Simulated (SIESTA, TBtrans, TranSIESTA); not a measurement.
# Green-function transport: 2 layers of Pd in Cu(111), on the host's in-plane sites (relaxed at zero bias, lead layers held), part 2 of 3

A study of how the conductance of 2 layers of Pd in Cu(111), on the host's in-plane sites (relaxed at zero bias, lead layers held) changes with the level of theory. The current runs along the third cell vector; the first and last atoms are layers of the leads.

SIESTA 5.4.2, TranSIESTA 5.4.2 and TBtrans 5.4.2; PBE, numerical atomic orbitals (DZP), PseudoDojo norm-conserving files converted to PSML; other levels are named step by step (the session's first sound run).

So far. Step 2 (Relaxing the channel): The path lists 13 of the run's 14 geometries; the energy of the last one is missing from the table. From the first geometry to the last the energy changes by -0.179 eV. Step 3 (Bulk run of the lead): SIESTA lists orbital radii in bohr. The longest on the lead's atoms, 6.29 bohr, is 3.33 Å, so two such orbitals overlap up to 6.66 Å; the nearest atoms of layers two apart are 8.54 Å apart.

In doubt: a PseudoDojo file used here is known to give poor structures and forces, which bears on pressures, cells, forces and phonons.

## Step 4: The junction at zero bias

This step: PBE, numerical atomic orbitals (DZP), PseudoDojo norm-conserving files converted to PSML; open system by non-equilibrium Green functions (TranSIESTA 5.4.2).

System of this step: 2 layers of Pd in Cu(111), on the host's in-plane sites as built, then relaxed. The cell holds 15 atoms: 13 Cu and 2 Pd. Cell: a = 2.574 Å, b = 2.574 Å, c = 32.651 Å, α = 90.0°, β = 90.0°, γ = 60.0°. Regions: left electrode layer, 3 atoms (3 Cu); scattering region, 9 atoms (7 Cu and 2 Pd); right electrode layer, 3 atoms (3 Cu). The structure's axis is c.

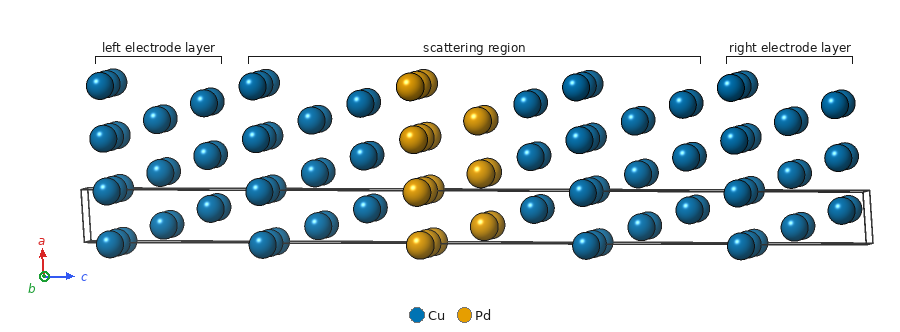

The cell of this step (copper blue, palladium orange). 3×2×1 cells are drawn. Some periodic images of atoms are drawn too.

Now the junction itself. A periodic cycle gives a start, then the density is found from Green functions with open boundaries, summed on a complex contour that starts below the deepest valence shell.

The input, DEV.fdf:

```
SystemLabel DEV
NumberOfAtoms 15
NumberOfSpecies 2
%block ChemicalSpeciesLabel
  1 29 Cu
  2 46 Pd
%endblock ChemicalSpeciesLabel
LatticeConstant 1.0 Ang
%block LatticeVectors
  2.573869 0.000000 0.000000
  1.286934 2.229036 0.000000
  0.000000 0.000000 32.650559
%endblock LatticeVectors
AtomicCoordinatesFormat Ang
%block AtomicCoordinatesAndAtomicSpecies
  0.000000 0.000000 1.050777 1
  1.286934 0.743012 3.152332 1
  2.573869 1.486024 5.253887 1
  -0.000008 -0.000004 7.424929 1
  1.286907 0.742996 9.606422 1
  2.573755 1.485959 11.785334 1
  0.000055 0.000033 14.007127 2
  1.286930 0.743010 16.539684 2
  2.573892 1.486037 18.757676 1
  0.000071 0.000041 20.932610 1
  1.286935 0.743011 23.103685 1
  2.573860 1.486019 25.248859 1
  0.000000 0.000000 27.396672 1
  1.286934 0.743012 29.498227 1
  2.573869 1.486024 31.599782 1
%endblock AtomicCoordinatesAndAtomicSpecies
XC.Functional GGA
XC.Authors PBE
PAO.BasisSize DZP
PAO.EnergyShift 0.01 Ry
PAO.SplitNorm 0.15
Mesh.Cutoff 300 Ry
ElectronicTemperature 300 K
Spin non-polarized
MaxSCFIterations 200
SCF.MustConverge true
SCF.DM.Tolerance 0.002
SCF.H.Tolerance 0.03 eV
TS.SCF.DM.Tolerance 0.0001
TS.SCF.H.Tolerance 2.205e-04 Ry
SCF.Mixer.Method Pulay
SCF.Mixer.Weight 0.05
SCF.Mixer.History 10
WriteMullikenPop 1
%block kgrid.MonkhorstPack
  10 0 0 0.0
  0 10 0 0.0
  0 0 2 0.0
%endblock kgrid.MonkhorstPack
%block TS.Elecs
  Left
  Right
%endblock TS.Elecs
%block TS.Elec.Left
  HS ELEC.TSHS
  DM-init bulk
  chemical-potential Left
  semi-inf-direction -A3
  electrode-position 1
  bulk true
  Eta 0.0001 eV
  Out-of-core true
  tbt.Out-of-core false
%endblock TS.Elec.Left
%block TS.Elec.Right
  HS ELEC.TSHS
  DM-init bulk
  chemical-potential Right
  semi-inf-direction +A3
  electrode-position end -1
  bulk true
  Eta 0.0001 eV
  Out-of-core true
  tbt.Out-of-core false
%endblock TS.Elec.Right
%block TS.ChemPots
  Left
  Right
%endblock TS.ChemPots
%block TS.ChemPot.Left
  mu V/2
  contour.eq
    begin
      C-Left
      T-Left
    end
%endblock TS.ChemPot.Left
%block TS.Contour.C-Left
  part circle
  from -130.0 eV + V/2 to -10 kT + V/2
  points 40
  method g-legendre
%endblock TS.Contour.C-Left
%block TS.Contour.T-Left
  part tail
  from prev to inf
  points 10
  method g-fermi
%endblock TS.Contour.T-Left
%block TS.ChemPot.Right
  mu -V/2
  contour.eq
    begin
      C-Right
      T-Right
    end
%endblock TS.ChemPot.Right
%block TS.Contour.C-Right
  part circle
  from -130.0 eV - V/2 to -10 kT - V/2
  points 40
  method g-legendre
%endblock TS.Contour.C-Right
%block TS.Contour.T-Right
  part tail
  from prev to inf
  points 10
  method g-fermi
%endblock TS.Contour.T-Right
TS.Elecs.Neglect.Principal true
TS.Contours.Eq.Pole 2.5 eV
%block TS.Contours.nEq
  neq
%endblock TS.Contours.nEq
%block TS.Contour.nEq.neq
  part line
  from -|V|/2 - 5 kT to |V|/2 + 5 kT
  delta 0.02 eV
  method mid-rule
%endblock TS.Contour.nEq.neq
Diag.ParallelOverK true
SaveElectrostaticPotential true
DM.UseSaveDM true
SolutionMethod transiesta
TS.Voltage 0 eV
TS.SCF.dQ.Converge false
TS.Contours.nEq.Eta 0.005 eV
```

Command:

```bash
> OMP_NUM_THREADS=1 mpirun -n 4 siesta DEV.fdf > dzp.scf0.out
```

What it wrote:

```text
[set-up: chosen lines alone; mixer, timer, moment and ruler lines and repeats of a warning are left out throughout]
                           *  WELCOME TO SIESTA  *
reinit: Reading from file DEV.fdf
reinit: System Label: DEV
Semicore shell(s) with  8 electrons included in the valence for Cu
Semicore shell(s) with  8 electrons included in the valence for Pd
# WARNING: This information might be incomplete!
siesta: System type = bulk
initatomlists: Number of atoms, orbitals, and projectors:     15   285   270
redata: Spin configuration                          = none
redata: Mesh Cutoff                                 =   300.0000 Ry
redata: Max. number of SCF Iter                     =      200
Total number of electrons:   283.000000
siesta: k-grid: Number of k-points = 116
Electrode: Left has very few k-points in the semi-infinite direction, at least 20 is recommended.
ts: Voltage                                         =    0.0000 Volts
ts: Electronic temperature                          =  300.000000 K
ts: Solution method                                 =    BTD
ts:           >> Electrodes <<
ts: >> Left
ts:   Semi-infinite direction for electrode         = negative wrt. E3
ts:   Chemical shift                                =    0.000000 eV
ts:   Electronic temperature                        =  300.000000 K
ts:   Bulk H, S in electrode region                 =    T
ts: >> Right
ts:   Semi-infinite direction for electrode         = positive wrt. E3
ts:   Chemical shift                                =    0.000000 eV
ts:   Electronic temperature                        =  300.000000 K
ts:   Bulk H, S in electrode region                 =    T
ts:            >> Residual contour <<
ts:    Number of poles                              =   16
ts:          >> Equilibrium contour <<
 Left principal cell is perfect!
 Right principal cell is perfect!
Attempting to read DM, EDM from TSDE file... Failed...
Attempting to read DM from file... Failed...
transiesta: Initialization run using siesta
InitMesh: MESH = 24 x 24 x 360 = 207360
InitMesh: Mesh cutoff (required, used) =   300.000   320.398 Ry
[...]
iscf     Eharris(eV)        E_KS(eV)     FreeEng(eV)     dDmax    Ef(eV) dHmax(eV)
   scf:    1   -70612.713939   -73177.360193   -73177.412318  2.807391  3.324434604.893624
   scf:    2   167487.610351     1022.230382     1022.211739 17.628512 20.363922**********
   scf:    3   -83517.619729   -73800.663508   -73800.710571 18.002055  2.862350403.955175
   scf:    4   -73805.758965   -74246.881769   -74246.903991  0.501322  1.393527110.219328
   scf:    5   -73958.612627   -74237.722460   -74237.748448  0.438846  1.629357110.550413
   scf:    6   -74273.833953   -74322.488201   -74322.511620  0.238161  1.294620 95.574763
   scf:    7   -68232.850551   -72386.123409   -72386.136842  0.931342  0.791529819.985515
   scf:    8   -74040.458642   -74318.279249   -74318.294662  0.870083 -0.425971139.241369
   scf:    9   -63189.076828   -70749.079904   -70749.095040  1.054093  0.609802**********
   scf:   10   -73299.964145   -72104.403566   -72104.416602  0.227999 -0.077479923.743712
   scf:   11   -73694.447765   -72946.937757   -72946.957175  0.182973 -0.565179729.847566
   scf:   12   -73833.856280   -74387.659317   -74387.677940  0.627500 -2.231220123.847866
[... 37 further cycles ...]
ts-scf:   17   110652.150308   110651.871121   110651.871121  0.008401 -2.613520316.758982
ts-q:         D        E1        C1        E2        C2         dQ
ts-q:     0.025    56.763    -0.044    56.763    -0.042 -0.169E+03
ts-scf:   18   110653.802495   110654.219791   110654.219791  0.084737 -2.613520145.820625
ts-q:     0.025    56.763    -0.044    56.763    -0.042 -0.169E+03
ts-scf:   19   110654.262804   110654.175511   110654.175511  0.002967 -2.613520154.021292
ts-q:     0.025    56.763    -0.044    56.763    -0.042 -0.169E+03
ts-scf:   20   110653.821504   110654.498634   110654.498634  0.009260 -2.613520116.182892
mix: Pulay -- inversion failed, > SVD [rank/size] 6 / 9
ts-q:     0.025    56.763    -0.043    56.763    -0.043 -0.169E+03
ts-scf:   21   110653.577349   110655.383080   110655.383080  0.025736 -2.613520  6.235647
ts-q:     0.025    56.763    -0.043    56.763    -0.043 -0.169E+03
ts-scf:   22   110655.332353   110655.414396   110655.414396  0.001438 -2.613520  0.778152
ts-q:     0.025    56.763    -0.043    56.763    -0.043 -0.169E+03
ts-scf:   23   110655.413313   110655.414744   110655.414744  0.000015 -2.613520  0.724970
ts-q:     0.025    56.763    -0.043    56.763    -0.043 -0.169E+03
ts-scf:   24   110655.413786   110655.415055   110655.415055  0.000016 -2.613520  0.687968
ts-q:     0.025    56.763    -0.043    56.763    -0.043 -0.169E+03
ts-scf:   25   110655.396730   110655.421106   110655.421106  0.000296 -2.613520  0.005763
ts-q:     0.025    56.763    -0.043    56.763    -0.043 -0.169E+03
ts-scf:   26   110655.421124   110655.421085   110655.421085  0.000001 -2.613520  0.003307
ts-q:     0.025    56.763    -0.043    56.763    -0.043 -0.169E+03
ts-scf:   27   110655.421090   110655.421082   110655.421082  0.000000 -2.613520  0.003140
ts-q:     0.025    56.763    -0.043    56.763    -0.043 -0.169E+03
ts-scf:   28   110655.421086   110655.421078   110655.421078  0.000000 -2.613520  0.002983
SCF Convergence by DM+H criterion
max |DM_out - DM_in|         :     0.0000000697
max |H_out - H_in|      (eV) :     0.0029831027
     Q(TS) - Q(dev)          :  -169.2973243402
SCF cycle converged after 28 iterations
[...]
siesta: E_KS(eV) =           119394.9869
[...]
transiesta: Charge distribution, target =    283.00000
Total charge                  [Q]  :    113.70268
Device                        [D]  :      0.02486
Left                          [E1] :    56.76342
Left                 / device [C1] :    -0.04276
Right                         [E2] :    56.76342
Right                / device [C2] :    -0.04285
Other                         [O]  :      0.23658
Excess charge                [dQ]  : -1.69297E+02
[...]
siesta: Final energy (eV):
siesta:  Band Struct. = -125020.038857
siesta:       Kinetic =   14187.861504
siesta:       Hartree =-1040260.811433
siesta:         Edftu =       0.000000
siesta:       Eso     =       0.000000
siesta:    Ext. field =       0.000000
siesta:         Exch. =   -4738.277924
siesta:         Corr. =    -228.041374
siesta:     Bulk bias =       0.000000
siesta:   Exch.-corr. =   -4966.319298
siesta:  Ion-electron = 1190725.741321
siesta:       Ion-ion =  -40291.485194
siesta:       Ekinion =       0.000000
siesta: D3 dispersion =       0.000000
siesta:         Total =  119394.986900
ts:         E-dN  =       0.000000
ts:     Band Stru =     111.390079
ts:       Kinetic =       0.321689
ts:      Ion-elec = 1196173.715314
ts:         Total =  110655.421078
siesta:         Fermi =      -2.613520
siesta: Atomic forces (eV/Ang):
siesta:      1    0.004179    0.002394  -50.472020
siesta:      2    0.015792    0.009378 -111.574963
siesta:      3   -0.020390   -0.012020 -193.790411
siesta:      4   -0.000875   -0.000519************
siesta:      5   -0.002984   -0.001656************
siesta:      6    0.013249    0.007628-7860.620051
siesta:      7   -0.008136   -0.004733-3501.452104
siesta:      8    0.002202    0.001251 -701.834705
siesta:      9    0.000768    0.000525 3439.677710
siesta:     10   -0.007030   -0.004149 8056.621307
siesta:     11    0.003203    0.00198312673.686965
siesta:     12    0.000592    0.00024017190.845311
siesta:     13    0.021873    0.012525  186.892069
siesta:     14   -0.016636   -0.009439  115.395537
siesta:     15   -0.004620   -0.002725   57.253842
siesta: ----------------------------------------
siesta:    Tot    0.001186    0.000683    0.585752
[...]
WARNING: BASIS_ENTHALPY and BASIS_HARRIS_ENTHALPY files are deprecated. They will be removed in future releases.
[...]
Mulliken Atomic Populations:
Atom #   charge [q] valence [e]  Species
     1     0.000000   19.000000  Cu
     2    -0.006354   19.006354  Cu
     3     0.146022   18.853978  Cu
     4    19.008599   -0.008599  Cu
     5    19.000412   -0.000412  Cu
     6    19.000044   -0.000044  Cu
     7    18.000002   -0.000002  Pd
     8    18.000000    0.000000  Pd
     9    19.000004   -0.000004  Cu
    10    19.000051   -0.000051  Cu
    11    19.000379   -0.000379  Cu
    12    19.008451   -0.008451  Cu
    13     0.146222   18.853778  Cu
    14    -0.006509   19.006509  Cu
    15     0.000000   19.000000  Cu
--------------------
 Total   169.297324
[...]
Job completed
Job completed
```

The job ended after 4.5 min (4 MPI ranks of Arm Neoverse V1, shared host; peak memory 0.89 GiB).

The run finished; it serves as a test, and its numbers are not taken as the result.

The cycle met its tolerances with 169 electrons missing, so this case is not a sound solution and its transmission is not used. The charge balance is the check that shows it.

## Step 5: The junction at zero bias, case periodic cell

This step: PBE, numerical atomic orbitals (DZP), PseudoDojo norm-conserving files converted to PSML; periodic run of the junction (SIESTA 5.4.2).

Changed here: periodic cell. A periodic run needs no contour and no self-energies in its cycle; at zero bias it agrees with the open one where the leads screen well.

Edit DEV.fdf of step 4 so:

```diff
@@ -41,6 +41,4 @@
 SCF.MustConverge true
-SCF.DM.Tolerance 0.002
-SCF.H.Tolerance 0.03 eV
-TS.SCF.DM.Tolerance 0.0001
-TS.SCF.H.Tolerance 2.205e-04 Ry
+SCF.DM.Tolerance 0.0001
+SCF.H.Tolerance 0.001 eV
 SCF.Mixer.Method Pulay
@@ -138,5 +136,3 @@
 DM.UseSaveDM true
-SolutionMethod transiesta
-TS.Voltage 0 eV
-TS.SCF.dQ.Converge false
-TS.Contours.nEq.Eta 0.005 eV
+SolutionMethod diagon
+TS.HS.Save true
```

Command:

```bash
> OMP_NUM_THREADS=1 mpirun -n 4 siesta DEV.fdf > periodic.scf0.out
```

What it wrote:

```text
[...]
initatomlists: Number of atoms, orbitals, and projectors:     15   285   270
siesta: k-grid: Number of k-points = 116
Attempting to read DM from file... Failed...
InitMesh: MESH = 24 x 24 x 360 = 207360
[...]
iscf     Eharris(eV)        E_KS(eV)     FreeEng(eV)     dDmax    Ef(eV) dHmax(eV)
[...]
scf:   33   -74429.742641   -74429.742641   -74429.759696  0.000080 -1.705961  0.005552
   scf:   34   -74429.742641   -74429.742641   -74429.759696  0.000029 -1.706004  0.004131
   scf:   35   -74429.742638   -74429.742639   -74429.759696  0.000036 -1.706005  0.001118
   scf:   36   -74429.742639   -74429.742639   -74429.759696  0.000048 -1.705947  0.000516
[...]
SCF Convergence by DM+H criterion
max |DM_out - DM_in|         :     0.0000481883
max |H_out - H_in|      (eV) :     0.0005158541
SCF cycle converged after 36 iterations
siesta:         Total =  -74429.742639
siesta:         Fermi =      -1.705947
Job completed
```

Elapsed: 2.3 min, on 4 MPI ranks; peak memory 0.88 GiB.

Counted from each run's Fermi level, the end layer's on-site energies lie 0.038 eV from those of the bulk electrode, a small step on average.

## Step 6: Transmission at zero bias

This step: PBE, numerical atomic orbitals (DZP), PseudoDojo norm-conserving files converted to PSML; Hamiltonian of the periodic cell between leads' self-energies (TBtrans 5.4.2).

With the Hamiltonian fixed, the transmission follows on an energy grid along the real axis; no further self-consistency is needed.

The input, TBT.fdf:

```
TS.Voltage 0 eV
TBT.HS DEV.TSHS
%block TBT.k
  20 0 0 0.0
  0 20 0 0.0
  0 0 1 0.0
%endblock TBT.k
%block TBT.Contour.line
  from -0.62 eV to 0.62 eV
  delta 0.04 eV
  method mid-rule
%endblock TBT.Contour.line
TBT.T.Bulk true
TBT.DOS.Gf true
TBT.T.Eig 0
TBT.Elecs.Eta 0.0001 eV
%include DEV.fdf
```

Command:

```bash
> OMP_NUM_THREADS=1 mpirun -n 4 tbtrans TBT.fdf > periodic.tbt0.out
```

What it wrote:

```text
[set-up: chosen lines alone; mixer, timer, moment and ruler lines and repeats of a warning are left out throughout]
                           *  WELCOME TO TBtrans  *
reinit: Reading from file TBT.fdf
reinit: System Label: DEV
tbt: Number of transport k-points = 202
tbt: Electronic temperature (reference)             =  300.0000 K
tbt: No applied bias
tbt:           >> Electrodes <<
tbt: >> Left
tbt:   Chemical shift                               =    0.000000 eV
tbt:   Electronic temperature                       =  300.000000 K
tbt:   Electrode self-energy imaginary Eta          =  0.1000E-03 eV
tbt: >> Right
tbt:   Chemical shift                               =    0.000000 eV
tbt:   Electronic temperature                       =  300.000000 K
tbt:   Electrode self-energy imaginary Eta          =  0.1000E-03 eV
ts:              >> TBtrans contour <<
 Left principal cell is perfect!
 Right principal cell is perfect!
Region (9): [A]-device
  [ 4 -- 12 ]
  [ 1 -- 3 ]
  [ 4 -- 6 ]
  [ 13 -- 15 ]
  [ 10 -- 12 ]
Region (4): [TRI] device region
tbt: [memory] sum of electrode and sparse: 5.036 MB
tbt: Estimated file size of DEV.TBT.nc: 6.891 MB
[...]
Currents (ensure entire Fermi function window):
Left -> Right, V [V] / I [A]:  0.00000     V /  0.00000     A
Left -> Right, V [V] / P [W]:  0.00000     V /  0.00000     W
```

Run time: 43 s. Hardware: 4 MPI ranks; peak memory 0.18 GiB.

This step gave:

| Property | Result |
| --- | --- |
| transmission at the Fermi level | 0.4349 |
| open channels of the lead | 0.8022 |
| conductance | 0.4335 G₀ |
| conductance per area | 5.85e14 S/m² |

One spin. The transmission by energy, zero at the Fermi level:

```csv
energy (eV),transmission
-0.600,0.489
-0.480,0.530
-0.320,0.496
-0.200,0.419
-0.080,0.418
0.000,0.435
0.080,0.446
0.200,0.415
0.320,0.390
0.480,0.377
0.600,0.368
```

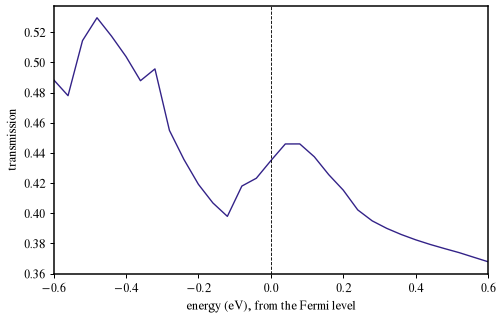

Transmission against energy.

At the mean Fermi level; k in fractions of b1, b2. Transmission by k, the first 40 of 202 rows:

```csv
k1,k2,weight,t
-0.45,-1.79e-17,0.005,0.1708
-0.4,-3.17e-17,0.005,0.5352
-0.35,-4.54e-17,0.005,0.9303
-0.3,-5.13e-18,0.005,0.9854
-0.25,-2.11e-18,0.005,0.9961
-0.2,-1.58e-17,0.005,0.9623
-0.15,-2.57e-18,0.005,0.8455
-0.1,-7.91e-18,0.005,0.1102
-0.05,-3.96e-18,0.005,2.17e-9
0,0,0.0025,4.21e-12
0.5,4.23e-18,0.0025,0.5358
-0.45,0.05,0.005,0.7639
-0.4,0.05,0.005,0.4193
-0.35,0.05,0.005,0.3526
-0.3,0.05,0.005,0.9643
-0.25,0.05,0.005,0.9947
-0.2,0.05,0.005,0.9891
-0.15,0.05,0.005,0.952
-0.1,0.05,0.005,0.6737
-0.05,0.05,0.005,7.69e-9
0,0.05,0.005,2.17e-9
0.05,0.05,0.005,2.18e-9
0.1,0.05,0.005,7.68e-9
0.15,0.05,0.005,0.6736
0.2,0.05,0.005,0.952
0.25,0.05,0.005,0.9891
0.3,0.05,0.005,0.9947
0.35,0.05,0.005,0.9642
0.4,0.05,0.005,0.3506
0.45,0.05,0.005,0.4194
0.5,0.05,0.005,0.763
-0.45,0.1,0.005,5.27e-5
-0.4,0.1,0.005,0.06492
-0.35,0.1,0.005,0.2255
-0.3,0.1,0.005,0.1682
-0.25,0.1,0.005,0.8887
-0.2,0.1,0.005,0.9974
-0.15,0.1,0.005,0.9903
-0.1,0.1,0.005,0.9514
-0.05,0.1,0.005,0.6737
```

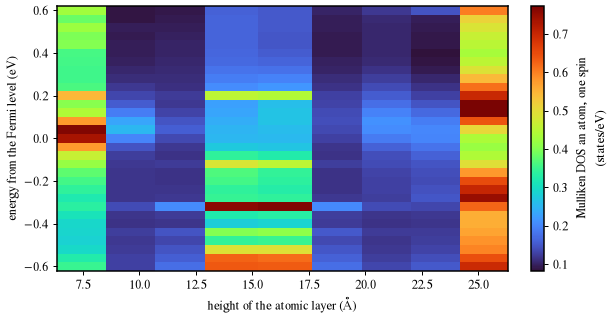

Mulliken DOS an atom, one spin over height of the atomic layer and energy from the Fermi level.

One spin. Table of open channels of the lead by energy, zero at the Fermi level:

```csv
energy (eV),open channels of the lead
-0.600,0.712
-0.520,0.697
-0.400,0.727
-0.320,0.757
-0.240,0.802
-0.120,0.802
-0.040,0.802
0.000,0.802
0.040,0.802
0.120,0.802
0.240,0.787
0.320,0.787
0.400,0.787
0.520,0.817
0.600,0.877
```

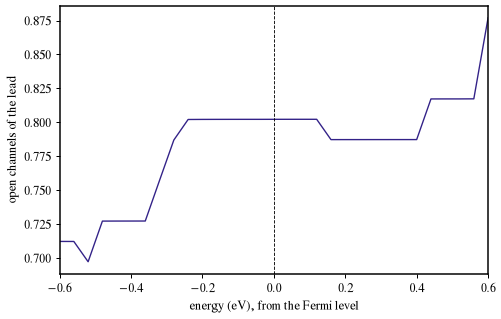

Open channels of the lead, plotted against energy.

One spin; device region. Density of states, device against energy, zero at the Fermi level; read off at these points:

```csv
energy (eV),"density of states, device (states/eV)"
-0.600,3.07
-0.520,2.53
-0.440,2.33
-0.400,2.00
-0.320,3.30
-0.240,2.33
-0.120,2.50
-0.040,2.26
0.000,2.52
0.040,2.73
0.120,2.53
0.200,2.80
0.240,2.00
0.320,1.71
0.400,1.59
0.520,1.70
0.600,1.88
```

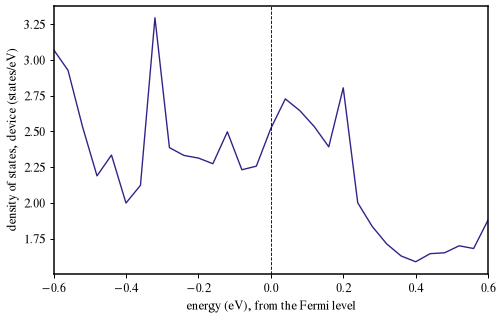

Density of states, device against energy.

The conductance is 0.434 G0. The layers next to the electrodes carry up to 4.3 times the density of states of their neighbours, as a mean over the energy window, which a clean join to the bulk electrodes would not give, so these densities of states aren't the junction's own. In two junctions of this kind that were run again with their own Hamiltonian in the electrode layers, the excess vanished and the conductance moved by 4 and 5 % (one of them with a smaller broadening too); single k-points can move more. By hand: With G0 = 2e²/h = 77.48 µS, G = 0.434 × 77.48 µS = 33.6 µS, a resistance of 29.8 kΩ a cell. Per area that is a resistance of 0.00171 Ω µm², or 0.785 fΩ m² once the contact resistance of the lead's 0.8022 channels (thermal mean) is taken off.

[end of part 2 of 3]

[Logs are printed without paths, hosts, clocks, repeated set-up lines and the standing remarks that a program may print on its own settings, such as how far it seeks lower states.]

[Hosts, paths, dates, database ids (printed as entryN), source tags and the programs' standing remarks are cut or masked in the printed files.]

[The hand estimate by Mott's formula is printed only where it lies within 25 % of the full integral.]
